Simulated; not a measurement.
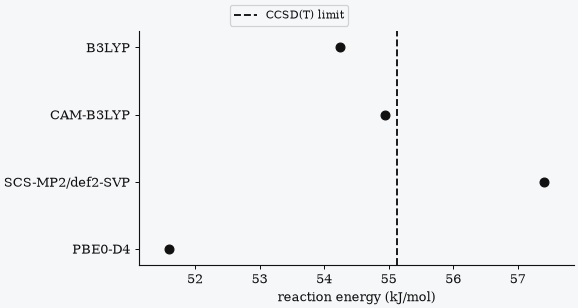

Electronic reaction energy of CH₄AlBrO (C[O][AlH][Br]) + H₂S (S) → CH₅AlOS (C[O][AlH][SH]) + HBr (Br) (SMILES in brackets) at several levels (functionals in def2-TZVPP unless a basis is named), isolated molecules at PBE0-D4 triple-zeta geometries, minima by their frequencies, no zero-point or thermal terms. The line is frozen-core CCSD(T) at the basis limit (MP2 extrapolated from triple and quadruple zeta, plus CCSD(T) less MP2 in a smaller set). No dispersion term is added to B3LYP and CAM-B3LYP. The distance of SCS-MP2/def2-SVP to the limit includes basis error.

Which level comes closest to the line (CCSD(T) limit), and which misses most?

Answer. Closest CAM-B3LYP (54.9 kJ/mol), against 55.1 kJ/mol; farthest PBE0-D4 (51.6 kJ/mol).

What do zero-point energy and temperature add?

Answer. Zero-point change −2.7 kJ/mol; at 298.15 K and 1 bar the CCSD(T) limit plus thermal terms gives an enthalpy of reaction of 52.9 and a free energy of 53.7 kJ/mol (harmonic PBE0-D4 modes, ideal gas).

Note: no scalar relativity up to krypton; outer-core shells are correlated without core-valence functions, which makes the correlated values less sure; one conformer of each flexible molecule.
